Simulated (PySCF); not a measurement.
Run report: C$_{3}$H$_{6}$N$_{2}$SeSi, spin–spin coupling calculation

The run: spin–spin coupling calculation of C$_{3}$H$_{6}$N$_{2}$SeSi. Method and program: PBE0/6-31G indirect spin-spin coupling, non-relativistic, gas phase (PySCF 2.14.0).

The geometry comes from this level: GFN2-xTB. It belongs to a series of runs on one base structure; here: PBE0/6-31G; guess atom. Figures and captions count atoms from 1; the log counts them from 0 in places.

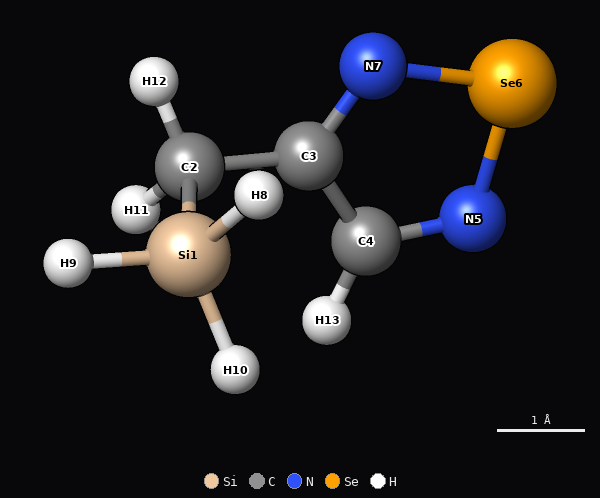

**Figure 1.** The structure (ball-and-stick view, seen at a tilt; atoms are numbered from 1 in the order of the input). Bond lengths as drawn: C–C 1.42 to 1.48 Å, C–H 1.08 to 1.09 Å, C–N 1.30 to 1.31 Å, C–Si 1.92 Å, H–Si 1.46 Å and N–Se 1.77 Å.

Input file:
```
{"job": {"kind": "j", "xc": "PBE0", "basis": "6-31G", "scf": {"guess": "atom"}}, "charge": 0, "multiplicity": 1}
Si    -1.874977     0.105131     0.540191
C     -0.613648    -0.253204    -0.858853
C      0.739583     0.155461    -0.437467
C      1.612313    -0.647446     0.352245
N      2.752967    -0.104571     0.672981
Se     2.828219     1.525214    -0.012933
N      1.219328     1.341995    -0.726743
H     -1.871828     1.536653     0.827806
H     -3.184804    -0.336747     0.061957
H     -1.482205    -0.659053     1.725836
H     -0.618698    -1.316820    -1.095343
H     -0.898628     0.302312    -1.750844
H      1.387991    -1.648439     0.683439
```

The first line tells a small driver script what to run in PySCF; the rest is the geometry in Å.

Launched with:
```bash
OMP_NUM_THREADS=1 python <driver script> task.json out
```

Log:
```
final grid: 112840 points
cycle   1  E = -2916.9156521576  dE =  2.389e+00  |g| = 1.126e+00  |ddm| = 4.399e+00
cycle   2  E = -2916.5185599144  dE =  3.971e-01  |g| = 1.604e+00  |ddm| = 3.392e+00
cycle   3  E = -2917.2575372110  dE = -7.390e-01  |g| = 1.239e-01  |ddm| = 2.493e+00
cycle   4  E = -2917.2583684695  dE = -8.313e-04  |g| = 1.065e-01  |ddm| = 2.955e-01
cycle   5  E = -2917.2606797646  dE = -2.311e-03  |g| = 4.450e-02  |ddm| = 1.519e-01
cycle   6  E = -2917.2611016709  dE = -4.219e-04  |g| = 1.186e-02  |ddm| = 5.170e-02
cycle   7  E = -2917.2611291037  dE = -2.743e-05  |g| = 5.790e-03  |ddm| = 1.759e-02
cycle   8  E = -2917.2611378207  dE = -8.717e-06  |g| = 1.272e-03  |ddm| = 8.454e-03
cycle   9  E = -2917.2611383092  dE = -4.885e-07  |g| = 3.249e-04  |ddm| = 2.155e-03
cycle  10  E = -2917.2611383392  dE = -2.995e-08  |g| = 5.585e-05  |ddm| = 5.964e-04
cycle  11  E = -2917.2611383402  dE = -1.020e-09  |g| = 2.571e-05  |ddm| = 1.278e-04
cycle  12  E = -2917.2611383404  dE = -1.983e-10  |g| = 6.184e-06  |ddm| = 3.863e-05
converged SCF energy = -2917.2611383404

Indirect spin-spin couplings (Hz)
  i      j    bonds     total        FC       PSO       DSO        SD
  0 Si   1 C    1    -50.652   -49.990     0.818    -0.096    -1.384
  0 Si   2 C    2      6.410     6.056     0.115    -0.051     0.290
  0 Si   3 C    3     -2.063    -1.985     0.007    -0.020    -0.065
  0 Si   4 N    4     -0.832    -0.757     0.001    -0.007    -0.070
  0 Si   6 N    3      2.458     2.234     0.001     0.009     0.214
  0 Si   7 H    1   -201.699  -202.165     1.060    -0.266    -0.328
  0 Si   8 H    1   -184.175  -184.681     1.047    -0.239    -0.302
  0 Si   9 H    1   -188.694  -189.127     0.993    -0.269    -0.291
  0 Si  10 H    2      9.550     9.500     0.090     0.081    -0.120
  0 Si  11 H    2     10.081    10.049     0.075     0.074    -0.116
  0 Si  12 H    4      0.448     0.498    -0.044    -0.032     0.026
  1 C    2 C    1     59.866    60.858    -1.329     0.337         -
  1 C    3 C    2      7.217     7.278    -0.108     0.046         -
  1 C    4 N    3     -0.135    -0.100    -0.044     0.020    -0.012
  1 C    6 N    2     -8.328    -8.396     0.168    -0.026    -0.075
  1 C    7 H    2     -1.162    -1.072     0.017    -0.106         -
  1 C    8 H    2      0.349     0.423     0.019    -0.093         -
  1 C    9 H    2     -0.801    -0.714     0.013    -0.100         -
  1 C   10 H    1    146.949   144.600     1.274     1.076         -
  1 C   11 H    1    151.960   149.778     1.110     1.072         -
  1 C   12 H    3      0.311     0.189     0.019     0.103         -
  2 C    3 C    1     58.090    61.830    -4.139     0.400         -
  2 C    4 N    2      4.527     3.682     0.301    -0.033     0.576
  2 C    6 N    1     -1.672    -5.870     5.732    -0.180    -1.355
  2 C    7 H    3      1.022     0.865    -0.042     0.199         -
  2 C    8 H    3      5.576     5.789     0.031    -0.244         -
  2 C    9 H    3      1.103     0.940    -0.047     0.210         -
  2 C   10 H    2     -6.719    -6.742    -0.189     0.213         -
  2 C   11 H    2     -9.038    -9.002    -0.238     0.202         -
  2 C   12 H    2     11.179    11.795    -0.581    -0.035         -
  3 C    4 N    1      0.032    -4.507     6.010    -0.158    -1.314
  3 C    6 N    2      4.423     3.651     0.239    -0.032     0.564
  3 C    7 H    4     -0.238    -0.232     0.027    -0.033         -
  3 C   10 H    3      2.687     2.594    -0.178     0.271         -
  3 C   11 H    3      5.374     5.512     0.142    -0.280         -
  3 C   12 H    1    189.364   188.056    -0.007     1.314         -
  4 N    6 N    2      1.599     4.015    -2.767    -0.002     0.353
  4 N    8 H    5      0.268     0.163     0.013     0.089     0.003
  4 N   10 H    4      0.508     0.376     0.068     0.060     0.003
  4 N   11 H    4      0.428     0.199     0.075     0.126     0.028
  4 N   12 H    2    -13.152   -14.310     1.143     0.032    -0.017
  6 N    8 H    4     -0.502    -0.564     0.000     0.064    -0.002
  6 N    9 H    4      0.249     0.239     0.018     0.017    -0.025
  6 N   10 H    3     -4.422    -4.632     0.101     0.092     0.017
  6 N   11 H    3     -2.054    -2.130     0.209    -0.164     0.031
  6 N   12 H    3     -0.415    -0.803     0.177     0.172     0.039
  7 H    8 H    2     -3.276    -1.348     0.117    -2.046         -
  7 H    9 H    2     -3.068    -1.261     0.070    -1.877         -
  7 H   10 H    3      8.189     9.850     0.505    -2.165         -
  7 H   11 H    3      2.287     2.389     0.030    -0.132         -
  7 H   12 H    5     -0.437     0.074     0.199    -0.710         -
  8 H    9 H    2     -4.417    -2.568     0.109    -1.959         -
  8 H   10 H    3      1.498     1.585     0.032    -0.119         -
  8 H   11 H    3      1.551     1.658     0.028    -0.135         -
  8 H   12 H    5     -0.561    -0.084     0.115    -0.592         -
  9 H   10 H    3      1.937     2.044     0.050    -0.157         -
  9 H   11 H    3      8.576    10.230     0.499    -2.153         -
  9 H   12 H    5      1.147     0.201    -0.320     1.267         -
 10 H   11 H    2    -19.478   -18.734     0.981    -1.725         -
 10 H   12 H    4      0.568    -0.366    -0.449     1.384         -
 11 H   12 H    4     -1.078    -0.363     0.619    -1.334         -
```

Results in brief:

- outcome: converged
- total energy: −2917.261138 hartree
- HOMO: −7.33 eV
- LUMO: −1.45 eV
- dipole moment: 1.66 D
- hardware: 1 CPU thread, shared host
- wall time: 25 s
- peak memory: 0.7 GiB

Settings chosen away from the usual ones: PBE0/6-31G; guess atom. Spin–orbit coupling is left out, which matters for the heavy atoms.

Hardware: one thread of Arm Neoverse V1. The machine was shared with other jobs.
